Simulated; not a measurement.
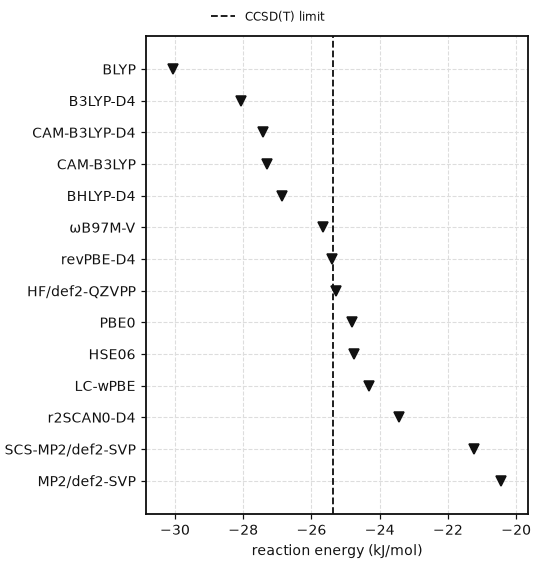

Electronic reaction energy of Ge₂H₅F ([F][GeH2][GeH3]) + GeHOCl₂F ([OH][Ge]([F])([Cl])[Cl]) → Ge₂H₄OClF ([OH][Ge]([F])([Cl])[GeH3]) + GeH₂ClF ([F][GeH2][Cl]) (SMILES in brackets) at several levels (functionals in def2-TZVPP unless a basis is named), isolated molecules at PBE0-D4 triple-zeta geometries, minima by their frequencies, no zero-point or thermal terms. The line is frozen-core CCSD(T) at the basis limit (MP2 extrapolated from triple and quadruple zeta, plus CCSD(T) less MP2 in a smaller set). No dispersion term is added to BLYP, CAM-B3LYP, PBE0, HSE06 and LC-wPBE. The distance of SCS-MP2/def2-SVP and MP2/def2-SVP to the limit includes basis error.

Question: Which level comes closest to the line (CCSD(T) limit), and which misses most?

Answer: Closest revPBE-D4 (−25.4 kJ/mol) and HF/def2-QZVPP (−25.3 kJ/mol), against −25.4 kJ/mol; farthest MP2/def2-SVP (−20.4 kJ/mol).

Question: What do zero-point energy and temperature add?

Answer: Zero-point change 1.3 kJ/mol; at 298.15 K and 1 bar the CCSD(T) limit plus thermal terms gives an enthalpy of reaction of −24.2 and a free energy of −24.1 kJ/mol (harmonic PBE0-D4 modes, ideal gas).

Note: no scalar relativity up to krypton; outer-core shells are correlated without core-valence functions, which makes the correlated values less sure.
